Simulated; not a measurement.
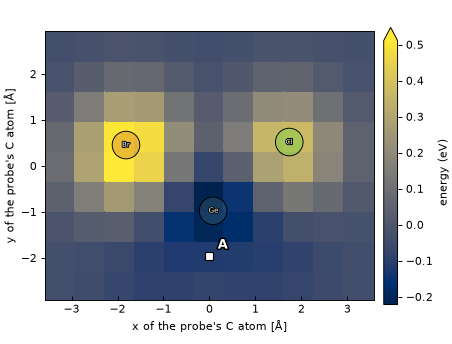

BrClGe (SMILES [Cl][Ge][Br]) with the probe CO. The probe is moved over a plane parallel to the molecule's main plane, 2.70 Å above it. The first coordinate is: x of the probe's C atom; the second: y of the probe's C atom. Nothing is relaxed (molecule and probe rigid, the probe upright with C nearest the plane). The grid has 11 × 9 points. Energies: eV, counted from molecule and probe far apart, each relaxed in its own basis (no counterpoise correction). Theory: RKS PBE-D4/def2-SVPD.

In the figure: one coloured cell a grid point, labelled circles for the molecule's atoms, projected on the plane, one colour for all values above the top of the scale, the point A.

Question: Which way does the force act at A, and how strong is it?

Answer: A, at x of the probe's C atom = 0.00 Å, y of the probe's C atom = −1.95 Å, is not a stationary point. The computed force is 0.099 eV/Å in the plane, pointing up in the picture (components −0.010 and 0.099 eV/Å).

Timing: the run behind this (5 atoms in its input) needed 19 min of wall time on one thread of Arm Neoverse N1. Launch command: `dft run input.yaml --threads 1 --pin off --max-ram 2560MiB --backend cpu --events-out ev --progress --plain --runs-dir out`. The host was shared, and the program was a development build.
